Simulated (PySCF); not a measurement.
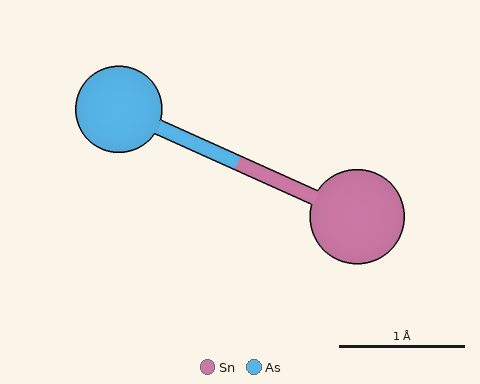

A diatomic species, drawn at its HF/STO-3G (UHF) bond length. The species is neutral and a spin doublet. Singly occupied orbitals: σ↑. Program: PySCF 2.14.0; non-relativistic.

Give the equilibrium distance and the harmonic wavenumber with CCSD(T)/STO-3G (UHF); HF/STO-3G (UHF).

The species is SnAs.

```csv
level,r_e (Å),ω_e (cm⁻¹)
CCSD(T)/STO-3G (UHF),2.208,366
HF/STO-3G (UHF),2.136,438
```

The run warned: fragment energies failed; the curve is not smooth near the minimum.
